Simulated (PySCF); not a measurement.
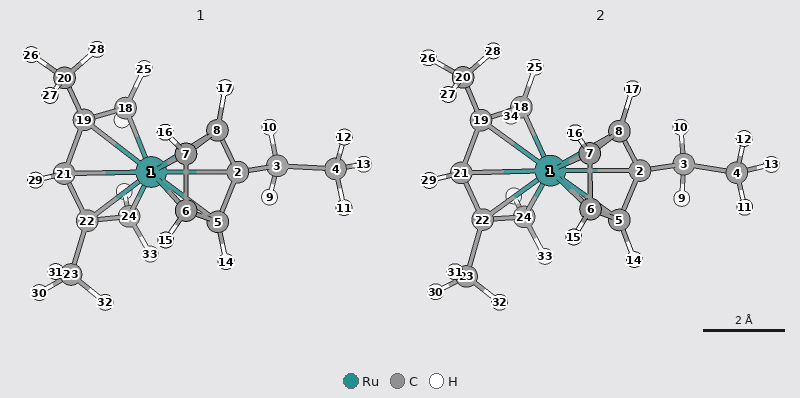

Two geometries of C14H20Ru, drawn at one scale. One is the start of a relaxation, the other its converged end. A ball-and-stick model, seen at a tilt.

Computed with PBE0-D3(BJ)/def2-SVP geometry optimisation, gas phase in PySCF. 

Q: Which one is relaxed?

A: Structure 1 is the relaxed one. The start comes from GFN2-xTB. Its atoms were then displaced at random by about 0.03 Å. The energy falls by 206.8 kJ/mol in 12 geometry steps. An H atom moves most after the best rigid fit: 0.31 Å. By element the largest moves are H 0.31 Å, C 0.24 Å, Ru 0.04 Å. Among the contacts that change: C–H 1.247 → 1.101 Å, C–H 0.998 → 1.101 Å, C–Ru 2.228 → 2.137 Å, C–H 1.181 → 1.100 Å. Bond angles that change, for instance: Ru–C–H 133.3° → 123.1°, C–C–H 121.1° → 111.1°, H–C–H 115.2° → 105.8°.

Run time: the PBE0-D3(BJ)/def2-SVP geometry optimisation behind this (35 atoms in its input) took 18 min (wall time) on 2 threads of Intel Xeon Platinum 8259CL, with a peak memory of 3.4 GiB. The host was shared, so the time is rough.
